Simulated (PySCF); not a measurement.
## C2H2BCl3Si: core-level calculation

System: C2H2BCl3Si.
Method: delta-SCF UKS PBE, pcX-2 on the ionised atom, pcseg-1 elsewhere, spin-free X2C (PySCF 2.14.0).

Figures and captions count atoms from 1; the log counts them from 0 in places.

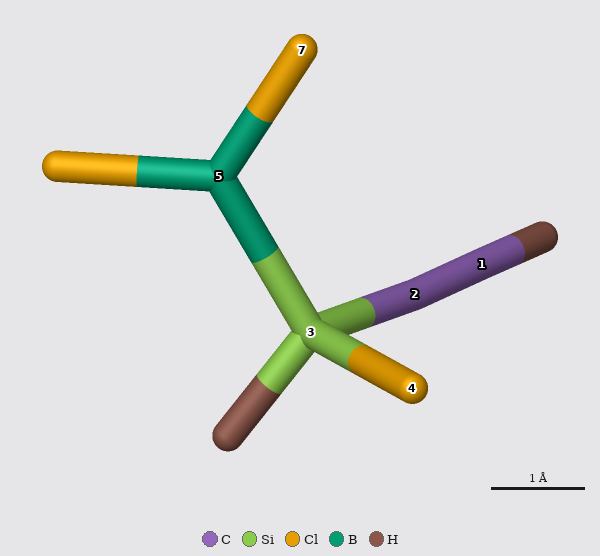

Figure 1. The input geometry (stick view, seen at a tilt; atoms are numbered from 1 in the order of the input). Bond lengths as drawn: B–Cl 1.74 Å, B–Si 2.02 Å, Cl–Si 2.08 Å, C–C 1.22 Å, C–H 1.08 Å, C–Si 1.83 Å and H–Si 1.49 Å.

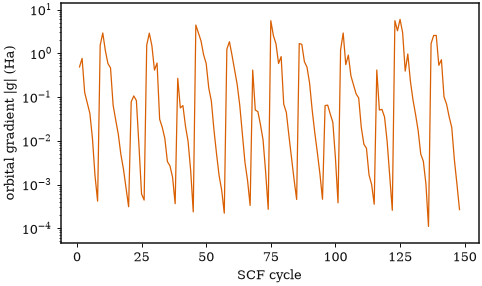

Figure 2. Convergence of the self-consistent field: orbital gradient |g| against the SCF cycle. All cycles printed in the log are drawn one after another.

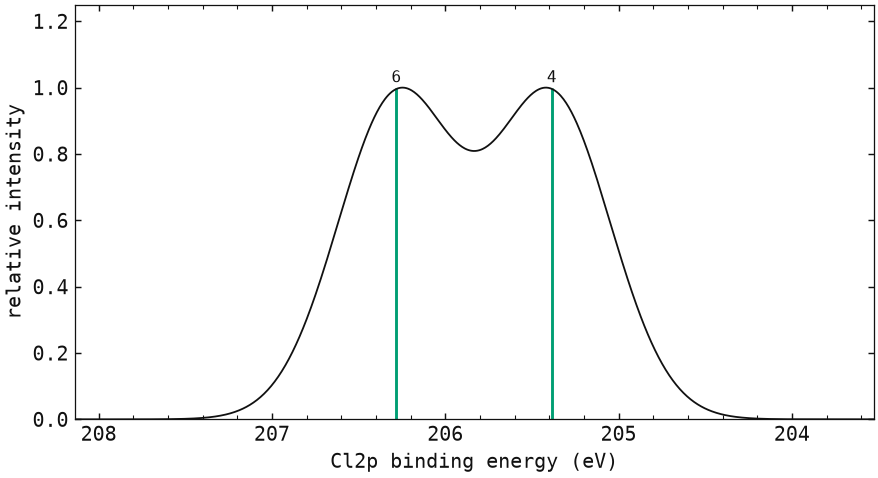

Figure 3. Cl2p binding energies by ΔSCF of the atoms computed, labelled by atom number, with a Gaussian envelope of 0.8 eV full width. They run from 205.38 eV (atom 4) to 206.28 eV (atom 6).

The input that produced these results follows, with the program's output.

## Input
```
{"job": {"kind": "xps", "xc": "PBE"}, "charge": 0, "multiplicity": 1}
C      1.795009    -1.192801     0.656792
C      0.985406    -2.097893     0.574515
Si    -0.305111    -3.385594     0.442085
Cl    -0.120930    -4.721777     2.020183
B     -2.115015    -2.500906     0.616296
Cl    -3.278864    -2.550625    -0.682518
Cl    -2.513776    -1.665409     2.092088
H      2.518121    -0.399639     0.734865
H     -0.127358    -4.140755    -0.827121
```

The first line tells a small driver script what to run in PySCF; the rest is the geometry in Å.

Launched with:
```bash
OMP_NUM_THREADS=1 python <driver script> task.json out
```

## What the program printed
```
ground state, core basis on atom 0 (C), 155 functions
  cycle   1  E = -1775.81102762  |g| = 4.87e-01
  cycle   2  E = -1775.70226930  |g| = 7.65e-01
  cycle   3  E = -1775.87263825  |g| = 1.27e-01
  cycle   4  E = -1775.87668511  |g| = 7.37e-02
  cycle   5  E = -1775.87771495  |g| = 4.25e-02
  cycle   6  E = -1775.87814582  |g| = 1.15e-02
  cycle   7  E = -1775.87818686  |g| = 1.59e-03
  cycle   8  E = -1775.87818752  |g| = 4.17e-04
  E(ground) = -1775.87849659 Eh
hole in C 1s of atom 0
  cycle   1  E = -1764.63988520  |g| = 1.52e+00
  cycle   2  E = -1759.28275048  |g| = 2.91e+00
[... 128 cycles left out ...]
  cycle   3  E = -1761.08327609  |g| = 2.56e+00
  cycle   4  E = -1768.26998664  |g| = 5.31e-01
  cycle   5  E = -1768.14392223  |g| = 7.13e-01
  cycle   6  E = -1768.47133404  |g| = 1.01e-01
  cycle   7  E = -1768.47592147  |g| = 6.84e-02
  cycle   8  E = -1768.47824025  |g| = 3.52e-02
  cycle   9  E = -1768.47868145  |g| = 2.01e-02
  cycle  10  E = -1768.47890713  |g| = 3.74e-03
  cycle  11  E = -1768.47891504  |g| = 1.03e-03
  cycle  12  E = -1768.47891596  |g| = 2.67e-04
  E(ion) = -1768.47892276 Eh   <S^2> = 0.7514   hole on atom = 1.001   binding energy = 206.382 eV
  2p3/2 = 205.728 eV   2p1/2 = 207.388 eV
```

## Results in brief

| quantity | value |
| --- | --- |
| outcome | converged |
| hardware | 1 CPU thread, shared host |
| wall time | 31 s |
| peak memory | 0.56 GiB |

Hardware: one thread of Arm Neoverse V1. The machine was shared with other jobs.
